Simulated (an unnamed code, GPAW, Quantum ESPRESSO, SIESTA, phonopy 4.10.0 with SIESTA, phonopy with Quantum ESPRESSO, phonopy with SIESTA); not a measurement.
# Ba3Ta (Fm-3m): modes at Γ in several programs, part 2 of 2

Wanted: relaxed cell and Γ modes of Ba3Ta (Fm-3m), from more than one program.

Quantum ESPRESSO 7.5; DFT PBE, plane waves, GBRV ultrasoft pseudopotentials (first level; the others are named where they enter).

So far. Step 2 (A probe with smearing): No gap opens on this mesh, so smearing is kept; the start stands at -2.8 GPa. Step 5 (From forces to phonons, Quantum ESPRESSO PBE (own cell)): The lowest optical mode at Γ lies at 37 cm⁻¹.

The structure was built from a prototype and need not be the compound's stable phase.

**8. Forces on displaced atoms, SIESTA PBE SZP**

Strictly confined atomic orbitals (SZP) keep the basis small; forces then carry an error of the basis and a ripple from the real-space grid.

This step: DFT PBE, numerical atomic orbitals (SZP), PseudoDojo norm-conserving pseudopotentials converted to PSML (SIESTA 5.4.2).

forces.py reads:

```python
import os
import numpy as np
from ase.io import read, write
from ase.units import Rydberg
from ase.calculators.siesta import Siesta
from ase.calculators.siesta.parameters import Species
from glob import glob

def calculator(label):
    return Siesta(label='siesta', directory=label, command='mpirun -n 4 siesta < PREFIX.fdf > PREFIX.out', xc='PBE', basis_set='SZP',
                  energy_shift=0.01 * Rydberg, mesh_cutoff=800 * Rydberg, spin='non-polarized', pseudo_path=os.path.abspath('pseudo'), symlink_pseudos=True,
                  species=[Species(symbol=e, basis_set='SZP', pseudopotential=e + '.psml') for e in ['Ta', 'Ba']],
                  fdf_arguments={'kgrid.MonkhorstPack': ['8 0 0 0.0', '0 8 0 0.0', '0 0 8 0.0'], 'SCF.DM.Tolerance': 1e-6, 'MaxSCFIterations': 200, 'SCF.MustConverge': True,
                                 'ElectronicTemperature': '0.1 eV', 'SCF.Mixer.Weight': 0.2, 'SCF.Mixer.History': 8, 'Diag.ParallelOverK': True,
                                 'Grid.CellSampling': ['0.5 0.5 0.0', '0.5 0.0 0.5', '0.0 0.5 0.5']})

forces = []
for name in sorted(glob('POSCAR-*')):
    atoms = read(name, format='vasp')
    atoms.calc = calculator(name.replace('POSCAR', 'disp'))
    forces.append(atoms.get_forces())
    print(name, 'energy', round(atoms.get_potential_energy(), 6), 'eV  largest force', round(float(abs(forces[-1]).max()), 5), 'eV/A', flush=True)
np.save('forces.npy', np.array(forces))
```

POSCAR reads:

```
Ta Ba
 1.0000000000000000
    -4.2978271000000019    0.0000000000000000    4.2978271000000019
     0.0000000000000000    4.2978271000000019    4.2978271000000010
    -4.2978271000000019    4.2978271000000019    0.0000000000000000
 Ta  Ba 
   1   3
Direct
 -0.0000000000000000  0.0000000000000000 -0.0000000000000000
  0.5000000000000000  0.5000000000000000  0.5000000000000000
  0.7500000000000000  0.7500000000000000  0.7499999999999999
  0.2500000000000000  0.2500000000000000  0.2500000000000000
```

displace.py reads:

```python
import phonopy
from phonopy.interface.calculator import read_crystal_structure, write_supercells_with_displacements

cell, info = read_crystal_structure('POSCAR', interface_mode='vasp')
ph = phonopy.Phonopy(cell, supercell_matrix=[1, 1, 1], primitive_matrix='P')
ph.generate_displacements(distance=0.02)
write_supercells_with_displacements('vasp', ph.supercell, ph.supercells_with_displacements)
ph.save('phonopy_disp.yaml')
print(len(ph.supercells_with_displacements), 'displaced supercells of', len(ph.supercell), 'atoms')
```

Started as:

```
> python displace.py
> python forces.py
```

Output:

```text
POSCAR-001 energy -4048.164627 eV  largest force 0.04656 eV/A
POSCAR-002 energy -4048.164251 eV  largest force 0.0727 eV/A
POSCAR-003 energy -4048.164078 eV  largest force 0.08856 eV/A
```

Worked out from the results:

```yaml
net_force_left_over_by_displaced_cell: 2.20e-4, 1.40e-4, 4.00e-5 eV/Å
```

The largest force components lie between 0.047 and 0.089 eV/Å.

**9. From forces to phonons, SIESTA PBE SZP**

phonons.py reads:

```python
import numpy as np
import phonopy

ph = phonopy.load('phonopy_disp.yaml', produce_fc=False, is_nac=False)
f = np.load('forces.npy')
ph.forces = f - f.mean(axis=1, keepdims=True)
ph.produce_force_constants()
ph.symmetrize_force_constants()
ph.run_qpoints([[0, 0, 0]])
print('THz', np.round(ph.qpoints.frequencies[0], 3))
ph.set_irreps([0, 0, 0], degeneracy_tolerance=0.05)
ph.show_irreps()
```

Started as:

```
> python phonons.py
```

Output:

```text
THz [-0.     0.     0.     2.344  2.344  2.344  3.801  3.801  3.801  3.992
  3.992  3.992]

-------------------------------
  Irreducible representations
-------------------------------
q-point: [0. 0. 0.]
Point group: m-3m
Point group at q-point: m-3m

Original rotation matrices:

     1         2         3         4         5         6
 --------  --------  --------  --------  --------  --------
  1  0  0  -1  0  0   1  1  1  -1 -1 -1   0  1  0   0 -1  0
  0  1  0   0 -1  0   0  0 -1   0  0  1   1  0  0  -1  0  0
  0  0  1   0  0 -1  -1  0  0   1  0  0  -1 -1 -1   1  1  1

     7         8         9        10        11        12
 --------  --------  --------  --------  --------  --------
  0  0 -1   0  0  1   0  0  1   0  0 -1  -1  0  0   1  0  0
  1  1  1  -1 -1 -1  -1 -1 -1   1  1  1   0 -1  0   0  1  0
  0 -1  0   0  1  0   1  0  0  -1  0  0   1  1  1  -1 -1 -1

    13        14        15        16        17        18
 --------  --------  --------  --------  --------  --------
 -1 -1 -1   1  1  1   0 -1  0   0  1  0   0  0  1   0  0 -1
  0  0  1   0  0 -1  -1  0  0   1  0  0   0  1  0   0 -1  0
  0  1  0   0 -1  0   0  0 -1   0  0  1  -1 -1 -1   1  1  1

    19        20        21        22        23        24
 --------  --------  --------  --------  --------  --------
 -1  0  0   1  0  0  -1 -1 -1   1  1  1   0 -1  0   0  1  0
  0  0 -1   0  0  1   1  0  0  -1  0  0   1  1  1  -1 -1 -1
  0 -1  0   0  1  0   0  0  1   0  0 -1  -1  0  0   1  0  0

    25        26        27        28        29        30
 --------  --------  --------  --------  --------  --------
  1  0  0  -1  0  0   1  1  1  -1 -1 -1   0  1  0   0 -1  0
 -1 -1 -1   1  1  1   0 -1  0   0  1  0   0  0  1   0  0 -1
  0  1  0   0 -1  0   0  0 -1   0  0  1   1  0  0  -1  0  0

    31        32        33        34        35        36
 --------  --------  --------  --------  --------  --------
  0  0 -1   0  0  1  -1 -1 -1   1  1  1   0 -1  0   0  1  0
[...]
37        38        39        40        41        42
 --------  --------  --------  --------  --------  --------
[...]
43        44        45        46        47        48
 --------  --------  --------  --------  --------  --------
[...]
Transformation matrix:

-0.500  0.000 -0.500
 0.000  0.500  0.500
 0.500  0.500  0.000

Rotation matrices after transformation matrix:

     E         i        C4        S4       C4^2       sgh
 --------  --------  --------  --------  --------  --------
[...]
C4        S4       C4^2       sgh       C2        sgd
 --------  --------  --------  --------  --------  --------
[...]
C4^2       sgh       C2        sgd       C3        S6
 --------  --------  --------  --------  --------  --------
[...]
C2        sgd       C3        S6        C4        S4
 --------  --------  --------  --------  --------  --------
[...]
C3        S6        C2        sgd       C3        S6
 --------  --------  --------  --------  --------  --------
[...]
C4        S4        C3        S6        C4        S4
 --------  --------  --------  --------  --------  --------
[...]
0  1  0   0 -1  0   0  0  1   0  0 -1   0  0  1   0  0 -1
  1  0  0  -1  0  0   1  0  0  -1  0  0   0 -1  0   0  1  0

    C3        S6        C2        sgd       C3        S6
 --------  --------  --------  --------  --------  --------
  0 -1  0   0  1  0  -1  0  0   1  0  0   0 -1  0   0  1  0
  0  0  1   0  0 -1   0  0  1   0  0 -1   0  0 -1   0  0  1
 -1  0  0   1  0  0   0  1  0   0 -1  0   1  0  0  -1  0  0

    C2        sgd       C3        S6        C4        S4
 --------  --------  --------  --------  --------  --------
 -1  0  0   1  0  0   0  1  0   0 -1  0   1  0  0  -1  0  0
  0  0 -1   0  0  1   0  0 -1   0  0  1   0  0 -1   0  0  1
  0 -1  0   0  1  0  -1  0  0   1  0  0   0  1  0   0 -1  0

Character table:

  1 (  -0.000): T1u
    ( 3,   0.0) ( 3, 180.0) ( 1,   0.0) ( 1, 180.0) ( 1, 180.0) ( 1,   0.0)
    ( 1,   0.0) ( 1, 180.0) ( 1, 180.0) ( 1,   0.0) ( 1, 180.0) ( 1,   0.0)
    ( 1, 180.0) ( 1,   0.0) ( 1, 180.0) ( 1,   0.0) ( 0,   0.0) ( 0,   0.0)
    ( 1, 180.0) ( 1,   0.0) ( 0,   0.0) ( 0,   0.0) ( 1,   0.0) ( 1, 180.0)
    ( 0,   0.0) ( 0,   0.0) ( 1, 180.0) ( 1,   0.0) ( 0,   0.0) ( 0,   0.0)
    ( 1,   0.0) ( 1, 180.0) ( 0,   0.0) ( 0,   0.0) ( 1,   0.0) ( 1, 180.0)
    ( 0,   0.0) ( 0,   0.0) ( 1, 180.0) ( 1,   0.0) ( 0,   0.0) ( 0,   0.0)
    ( 1, 180.0) ( 1,   0.0) ( 0,   0.0) ( 0,   0.0) ( 1,   0.0) ( 1, 180.0)

  4 (   2.344): T1u
    ( 3,   0.0) ( 3, 180.0) ( 1,   0.0) ( 1, 180.0) ( 1, 180.0) ( 1,   0.0)
    ( 1,   0.0) ( 1, 180.0) ( 1, 180.0) ( 1,   0.0) ( 1, 180.0) ( 1,   0.0)
    ( 1, 180.0) ( 1,   0.0) ( 1, 180.0) ( 1,   0.0) ( 0,   0.0) ( 0,   0.0)
    ( 1, 180.0) ( 1,   0.0) ( 0,   0.0) ( 0,   0.0) ( 1,   0.0) ( 1, 180.0)
    ( 0,   0.0) ( 0,   0.0) ( 1, 180.0) ( 1,   0.0) ( 0,   0.0) ( 0,   0.0)
    ( 1,   0.0) ( 1, 180.0) ( 0,   0.0) ( 0,   0.0) ( 1,   0.0) ( 1, 180.0)
    ( 0,   0.0) ( 0,   0.0) ( 1, 180.0) ( 1,   0.0) ( 0,   0.0) ( 0,   0.0)
    ( 1, 180.0) ( 1,   0.0) ( 0,   0.0) ( 0,   0.0) ( 1,   0.0) ( 1, 180.0)

  7 (   3.801): T2g
[...]
10 (   3.992): T1u
    ( 3,   0.0) ( 3, 180.0) ( 1,   0.0) ( 1, 180.0) ( 1, 180.0) ( 1,   0.0)
    ( 1,   0.0) ( 1, 180.0) ( 1, 180.0) ( 1,   0.0) ( 1, 180.0) ( 1,   0.0)
    ( 1, 180.0) ( 1,   0.0) ( 1, 180.0) ( 1,   0.0) ( 0,   0.0) ( 0,   0.0)
    ( 1, 180.0) ( 1,   0.0) ( 0,   0.0) ( 0,   0.0) ( 1,   0.0) ( 1, 180.0)
    ( 0,   0.0) ( 0,   0.0) ( 1, 180.0) ( 1,   0.0) ( 0,   0.0) ( 0,   0.0)
    ( 1,   0.0) ( 1, 180.0) ( 0,   0.0) ( 0,   0.0) ( 1,   0.0) ( 1, 180.0)
    ( 0,   0.0) ( 0,   0.0) ( 1, 180.0) ( 1,   0.0) ( 0,   0.0) ( 0,   0.0)
    ( 1, 180.0) ( 1,   0.0) ( 0,   0.0) ( 0,   0.0) ( 1,   0.0) ( 1, 180.0)
```

Worked out from the results:

| Property | Result |
| --- | --- |
| highest optical zone-centre mode (no LO-TO term) | 133.2 cm⁻¹ |
| lowest optical zone-centre mode | 78.2 cm⁻¹ |

No LO-TO term; unit eigenvectors of the mass-weighted matrix. The modes at Γ (shares of kinetic energy by element, %):

```tsv
mode	frequency (cm⁻¹)	symmetry	Ta %	Ba %
1	0.0	T1u	31	69
2	0.0	T1u	31	69
3	0.0	T1u	31	69
4	78.2	T1u	64	36
5	78.2	T1u	64	36
6	78.2	T1u	64	36
7	126.8	T2g	0	100
8	126.8	T2g	0	100
9	126.8	T2g	0	100
10	133.2	T1u	6	94
11	133.2	T1u	6	94
12	133.2	T1u	6	94
```

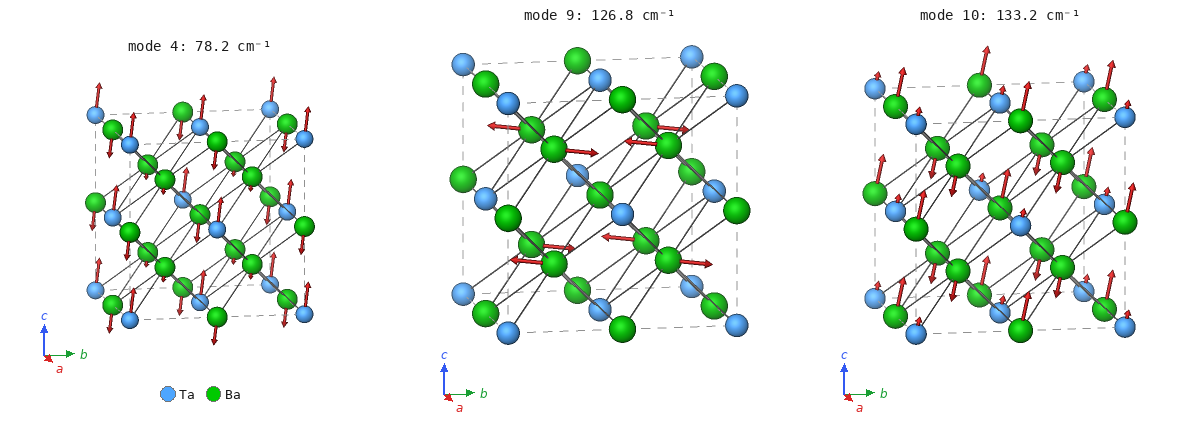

Displacement patterns of modes 4, 9 and 10 at Γ; arrows are exaggerated. Some periodic images of atoms are drawn too.

The highest optical mode goes from 82 cm⁻¹ in the first level to 133 cm⁻¹ in the same cell.

**10. The two compared: Quantum ESPRESSO PBE GBRV ultrasoft 40 (own cell) and SIESTA PBE SZP**

Both runs label their modes, so like is set beside like.

The SIESTA run has an energy shift of 0.01 Ry.

Numbers from this step:

- root-mean-square difference: 55.74 cm⁻¹
- largest difference: 70.64 cm⁻¹

Optical modes, paired by symmetry label. Frequencies side by side, by row:

```tsv
q (reciprocal lattice)	mode	Quantum ESPRESSO PBE GBRV ultrasoft 40 (own cell) (cm⁻¹)	SIESTA PBE SZP (cm⁻¹)
0 0 0	4	37.34	78.2
0 0 0	5	37.34	78.2
0 0 0	6	37.34	78.2
0 0 0	7	56.16	126.8
0 0 0	8	56.16	126.8
0 0 0	9	56.16	126.8
0 0 0	10	81.58	133.2
0 0 0	11	81.58	133.2
0 0 0	12	81.58	133.2
```

The largest difference on the solved modes is 70.6 cm⁻¹, 87 % of the first level's highest frequency, on a mode that goes from 56 to 127 cm⁻¹. With one functional a miss of this size is no scatter between programs: it points to the atomic-orbital basis or the pseudopotentials of the second run.

**11. All levels side by side**

Results are set side by side.

Optical modes at the zone centre, no LO-TO term. Levels:

```tsv
level	volume (Å³/atom)	highest (cm⁻¹)	median (cm⁻¹)	lowest optical (cm⁻¹)	imaginary modes
Quantum ESPRESSO PBE GBRV ultrasoft 40 (own cell)	39.69	81.6	56.2	37.3	0
SIESTA PBE SZP	39.69	133.2	126.8	78.2	0
```

The highest mode spans 81.6 to 133.2 cm⁻¹ over the rows.

**12. What came out**

| Quantity | Value |
| --- | --- |
| space group after relaxation | Fm-3m |
| highest and lowest optical mode, Quantum ESPRESSO PBE GBRV ultrasoft 40 (own cell) | 82 and 37 cm⁻¹ |
| highest and lowest optical mode, SIESTA PBE SZP | 133 and 78 cm⁻¹ |
| highest optical zone-centre mode (no LO-TO term) (first level) | 81.6 cm⁻¹ |

With Quantum ESPRESSO PBE the optical modes of Ba3Ta at the zone centre run from 37 to 82 cm⁻¹, so it is stable at Γ. In the first level's cell, SIESTA PBE SZP misses Quantum ESPRESSO PBE GBRV ultrasoft 40 by 68 % of its highest frequency (root mean square). No phonons were obtained from SIESTA PBE DZP and GPAW PBE dzp. No row of the table has an imaginary mode at the zone centre; other wavevectors were not solved. These are harmonic frequencies at zero temperature: anharmonic shifts and linewidths and thermal expansion are left out. Spin-orbit coupling is left out, which can matter for the heavy elements here. In a metal the frequencies hang on the k mesh and the smearing, most of all near Kohn anomalies. The runs are without spin polarisation, although the cell has an odd electron count or an open d or f shell, so a magnetic state was not tested. The structure is a hypothetical one, built on a prototype. The electrons are smeared by 0.1 eV in the forces, which acts like an electron temperature; in a metal or semimetal, modes can move by several per cent with it and with the k mesh.

[Host names and launcher messages were left out of these logs when they were recorded.]

[Logs are printed without paths, hosts, clocks, repeated set-up lines and the standing remarks that a program may print on its own settings, such as how far it seeks lower states.]

[Hosts, paths, dates, database ids (printed as entryN), source tags and the programs' standing remarks are cut or masked in the printed files.]
